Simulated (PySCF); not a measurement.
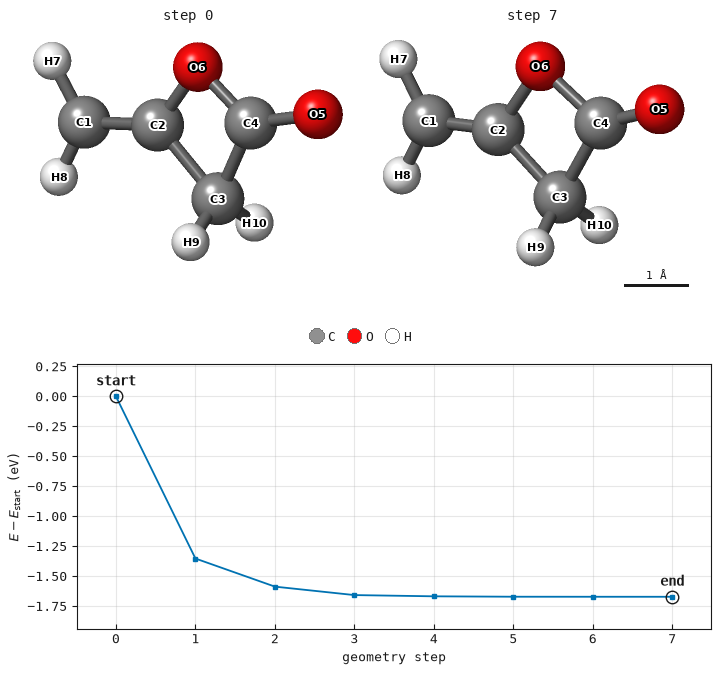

First and last geometry of a relaxation of C₄H₄O₂, with the history of the run. Style: ball-and-stick. Shown at a tilt.

The start comes from MMFF94s. Its atoms were then displaced at random by about 0.03 Å.

Method: PBE0-D3(BJ)/def2-SVP geometry optimisation, gas phase in PySCF. 

> Read the history and describe the run.

It converged. The atom that moves furthest after the best rigid fit is C2 (0.10 Å). By element the largest moves are C 0.10 Å, O 0.09 Å, H 0.08 Å. Among the contacts that change: C4–O5 1.299 → 1.181 Å, C1–C2 1.430 → 1.323 Å, C4–O6 1.281 → 1.380 Å, C2–O6 1.307 → 1.395 Å. Among the angles between lasting bonds that change: C3–C4–O5 129.8° → 139.4°, C2–C3–C4 74.3° → 82.3°, C1–C2–C3 132.0° → 139.9°. The energy falls by 1.672 eV in 7 geometry steps.

```csv
step,"E − E(0), eV"
0,0.0000
1,-1.3525
2,-1.5870
3,-1.6574
4,-1.6678
5,-1.6711
6,-1.6715
7,-1.6716
```

Time and hardware: the PBE0-D3(BJ)/def2-SVP geometry optimisation behind this (10 atoms in its input) took 29 s of wall time on one thread of Arm Neoverse V1, with a peak memory of 0.41 GiB. The host was shared with other jobs, which can slow a run.
